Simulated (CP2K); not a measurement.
# HF (hydrogen fluoride) at HF/STO-3G

What is the energy change on altering one bond length of HF (hydrogen fluoride) at HF/STO-3G? 

The results are computed with CP2K 2026.2.

9 further runs of the same task are left out: 8 that didn't finish, 1 set aside as unsound or not needed.

**1. The structure to begin with**

HF: 2 atoms, total charge 0, spin state singlet. As SMILES, `F`. Geometry: relaxed at PBE0-D4/def2-TZVP.

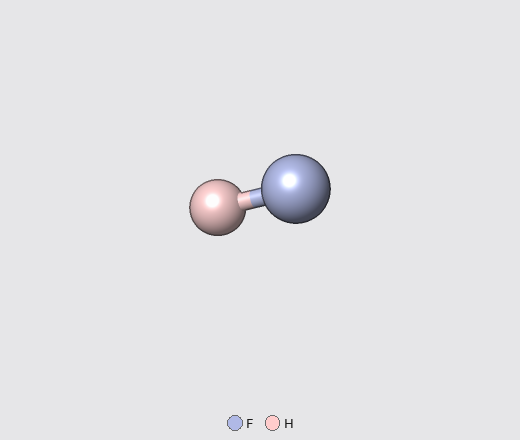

The structure, seen from a chosen angle (fluorine light blue, hydrogen pink).

**2. A single-point energy at HF/STO-3G**

Input file gas.inp:

```
&global
  project gas
  run_type ENERGY
  print_level MEDIUM
&end global

&force_eval
  method QUICKSTEP
  &dft
    basis_set_file_name ./sto_3g.basis
    potential_file_name POTENTIAL
    charge 0
    multiplicity 1
    ! Quickstep
    &qs
      method GAPW
      eps_default 1.0E-10
    &end qs
    ! plane-wave cutoff in Ry
    &mgrid
      cutoff 280
      rel_cutoff 50
      ngrids 4
    &end mgrid
    ! cluster boundary conditions
    &poisson
      periodic NONE
      poisson_solver MULTIPOLE
    &end poisson
    ! self-consistent field
    &scf
      scf_guess ATOMIC
      eps_scf 1.0E-07
      max_scf 100
      added_mos 5
      &diagonalization
        algorithm STANDARD
      &end diagonalization
      &mixing
        method DIRECT_P_MIXING
        alpha 0.4
      &end mixing
    &end scf
    &xc
      &xc_functional NONE
      &end xc_functional
      ! exact exchange
      &hf
        fraction 1
        &screening
          eps_schwarz 1.0E-10
          screen_on_initial_p F
        &end screening
        &interaction_potential
          potential_type COULOMB
        &end interaction_potential
        &memory
          max_memory 1050
        &end memory
      &end hf
    &end xc
    ! extra output
    &print
      &moments
        periodic F
        reference COM
        max_moment 1
      &end moments
      &mo ON
        energies T
        occupation_numbers T
        ndigits 6
        &each
          qs_scf 0
        &end each
        add_last NUMERIC
      &end mo
      &lowdin ON
      &end lowdin
      &hirshfeld OFF
      &end hirshfeld
      &mo_molden ON
        ndigits 8
      &end mo_molden
    &end print
  &end dft
  &subsys
    ! box in angstrom
    &cell
      abc [angstrom] 7.8 7.3 7.4
      periodic NONE
    &end cell
    &coord
      F      3.510000     3.794600     3.503600
      H      4.290000     3.505400     3.896400
    &end coord
    &kind F
      basis_set STO-3G
      potential ALL
      lebedev_grid 194
      radial_grid 100
    &end kind
    &kind H
      basis_set STO-3G
      potential ALL
      lebedev_grid 194
      radial_grid 100
    &end kind
  &end subsys
&end force_eval
```

On the command line:

```sh
$ OMP_NUM_THREADS=1 cp2k.psmp gas.inp > gas.out
```

The program printed:

```text
CP2K| version string:                                       CP2K version 2026.2
[...]
 GLOBAL| Method name                                                        CP2K
[...]
 GLOBAL| Run type                                                         ENERGY
[...]
 *** WARNING in qs_environment.F:2210 :: More added MOs requested than     ***
 *** available. The full set of unoccupied MOs will be used. Use           ***
 *** 'ADDED_MOS -1' to always use all available MOs and to get rid of this ***
[...]
 DFT| Spin restricted Kohn-Sham (RKS) calculation                            RKS
 DFT| Multiplicity                                                             1
[...]
 DFT| Charge                                                                   0
[...]
 QS| Method:                                                                GAPW
[...]
 QS| Density cutoff [a.u.]:                                                140.0
[...]
 QS| Relative density cutoff [a.u.]:                                        25.0
[...]
                             - Atoms:                                          2
[...]
                             - Spherical basis functions:                      6
[...]
 Number of electrons:                                                         10
[...]
     1 P_Mix/Diag. 0.40E+00    0.1     0.69168200       -98.3549996284 -9.84E+01
[...]
    12 DIIS/Diag.  0.13E-06    0.1     0.00000009       -98.5706243305 -3.22E-10
  *** SCF run converged in    12 steps ***
[...]
  Overlap energy of the core charge distribution:               0.00000002274702
  Self energy of the core charge distribution:               -105.97386364366757
  Core Hamiltonian energy:                                     -2.96933196022805
  Hartree energy:                                              23.37685438879783
  Exchange-correlation energy:                                  0.00000000000000
  Hartree-Fock Exchange energy:                               -10.64544684717039
[...]
                     Mulliken Population Analysis
 #  Atom  Element  Kind  Atomic population                           Net charge
       1     F        1          9.209805                             -0.209805
       2     H        2          0.790195                              0.209805
 # Total charge                             10.000000                  0.000000
[...]
  Dipole moment [Debye]
    X=  0.1090957E+01 Y= -0.4044949E+00 Z=  0.5493961E+00  Total=      1.2867169
 ENERGY| Total FORCE_EVAL ( QS ) energy [hartree]            -98.570624330475127
[...]
```

Run time: 1.2 s. Hardware: 1 thread of Arm Neoverse V2, shared host; peak memory 0.29 GiB.

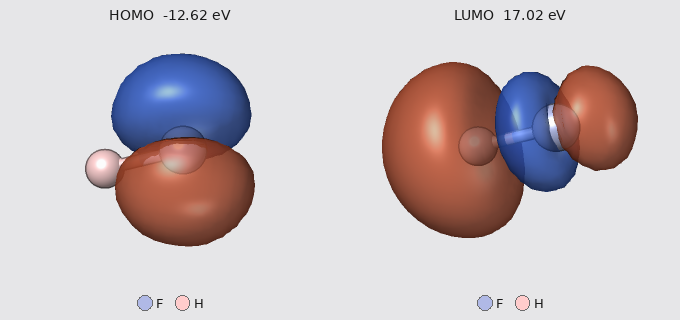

Frontier orbitals of this run, surfaces at ±0.2 Å^-3/2.

**3. The distorted shape at the same level**

Input file job.inp:

```
&GLOBAL
 PROJECT job
 RUN_TYPE ENERGY
 PRINT_LEVEL MEDIUM
&END GLOBAL

&FORCE_EVAL
 METHOD Quickstep
 &DFT
  BASIS_SET_FILE_NAME ./sto_3g.basis
  POTENTIAL_FILE_NAME POTENTIAL
  &QS
   METHOD GAPW
   EPS_DEFAULT 1.0E-10
  &END QS
  ! real-space grids
  &MGRID
   CUTOFF 280
   REL_CUTOFF 50
   NGRIDS 4
  &END MGRID
  &POISSON
   PERIODIC NONE
   POISSON_SOLVER MULTIPOLE
  &END POISSON
  ! SCF settings
  &SCF
   SCF_GUESS ATOMIC
   EPS_SCF 1.0E-07
   MAX_SCF 80
   ADDED_MOS 5
   &DIAGONALIZATION
    ALGORITHM STANDARD
   &END DIAGONALIZATION
   &MIXING
    METHOD DIRECT_P_MIXING
    ALPHA 0.4
   &END MIXING
  &END SCF
  &XC
   &XC_FUNCTIONAL NONE
   &END XC_FUNCTIONAL
   ! exact exchange
   &HF
    FRACTION 1
    &SCREENING
     EPS_SCHWARZ 1.0E-10
    &END SCREENING
    &MEMORY
     MAX_MEMORY 1050
    &END MEMORY
   &END HF
  &END XC
  &PRINT
   &MOMENTS
    PERIODIC F
    REFERENCE COM
    MAX_MOMENT 1
   &END MOMENTS
   &MO ON
    ENERGIES T
    OCCUPATION_NUMBERS T
    NDIGITS 6
    &EACH
     QS_SCF 0
    &END EACH
    ADD_LAST NUMERIC
   &END MO
   &LOWDIN ON
   &END LOWDIN
   &HIRSHFELD OFF
   &END HIRSHFELD
  &END PRINT
 &END DFT
 ! atoms, cell and kinds
 &SUBSYS
  ! box in angstrom
  &CELL
   ABC 7.9 7.3 7.5
   PERIODIC NONE
  &END CELL
  &COORD
   F     -0.507038     0.187994    -0.255339
   H      0.390000    -0.144600     0.196400
  &END COORD
  &TOPOLOGY
   &CENTER_COORDINATES
   &END CENTER_COORDINATES
  &END TOPOLOGY
  &KIND F
   BASIS_SET STO-3G
   POTENTIAL ALL
   LEBEDEV_GRID 194
   RADIAL_GRID 100
  &END KIND
  &KIND H
   BASIS_SET STO-3G
   POTENTIAL ALL
   LEBEDEV_GRID 194
   RADIAL_GRID 100
  &END KIND
 &END SUBSYS
&END FORCE_EVAL
```

On the command line:

```sh
$ OMP_NUM_THREADS=1 cp2k.psmp -i job.inp > job.out 2>&1
```

The program printed:

```text
CP2K| version string:                                       CP2K version 2026.2
[...]
 GLOBAL| Method name                                                        CP2K
[...]
 GLOBAL| Run type                                                         ENERGY
[...]
 *** WARNING in qs_environment.F:2210 :: More added MOs requested than     ***
 *** available. The full set of unoccupied MOs will be used. Use           ***
 *** 'ADDED_MOS -1' to always use all available MOs and to get rid of this ***
[...]
 DFT| Spin restricted Kohn-Sham (RKS) calculation                            RKS
 DFT| Multiplicity                                                             1
[...]
 DFT| Charge                                                                   0
[...]
 QS| Method:                                                                GAPW
[...]
 QS| Density cutoff [a.u.]:                                                140.0
[...]
 QS| Relative density cutoff [a.u.]:                                        25.0
[...]
                             - Atoms:                                          2
[...]
                             - Spherical basis functions:                      6
[...]
 Number of electrons:                                                         10
[...]
     1 P_Mix/Diag. 0.40E+00    0.1     0.67954662       -98.1852547910 -9.82E+01
[...]
    13 DIIS/Diag.  0.51E-07    0.1     0.00000002       -98.5613332371 -4.26E-14
  *** SCF run converged in    13 steps ***
[...]
  Overlap energy of the core charge distribution:               0.00000000006691
  Self energy of the core charge distribution:               -105.97386364366757
  Core Hamiltonian energy:                                     -3.13748905124256
  Hartree energy:                                              23.51594993148665
  Exchange-correlation energy:                                  0.00000000000000
  Hartree-Fock Exchange energy:                               -10.57411510870406
[...]
                     Mulliken Population Analysis
 #  Atom  Element  Kind  Atomic population                           Net charge
       1     F        1          9.151914                             -0.151914
       2     H        2          0.848086                              0.151914
 # Total charge                             10.000000                 -0.000000
[...]
  Dipole moment [Debye]
    X=  0.9856142E+00 Y= -0.3654381E+00 Z=  0.4963479E+00  Total=      1.1624722
 ENERGY| Total FORCE_EVAL ( QS ) energy [hartree]            -98.561333237108528
[...]
```

Wall time 1.3 s (1 thread of Arm Neoverse V2, shared host); peak memory 0.29 GiB.

**4. What came out**

Level: HF/STO-3G.

| quantity | value |
| --- | --- |
| first shape: total energy | -98.57062 Eh |
| first shape: dipole moment | 1.29 D |
| first shape: HOMO energy | -12.62 eV |
| first shape: LUMO energy | 17.02 eV |
| first shape: HOMO–LUMO gap | 29.64 eV |
| distorted shape: total energy | -98.56133 Eh |
| distorted shape: dipole moment | 1.16 D |
| distorted shape: HOMO energy | -12.57 eV |
| distorted shape: LUMO energy | 13.47 eV |
| distorted shape: HOMO–LUMO gap | 26.04 eV |
| energy change with the F1–H2 bond stretched from 0.920 to 1.058 Å | 0.253 eV |

In words: With the F1–H2 bond stretched from 0.920 to 1.058 Å the energy rises by 0.25 eV (5.8 kcal/mol). The first shape isn't relaxed at this level, so the change isn't measured from a minimum. The minimal basis adds a large error of its own.
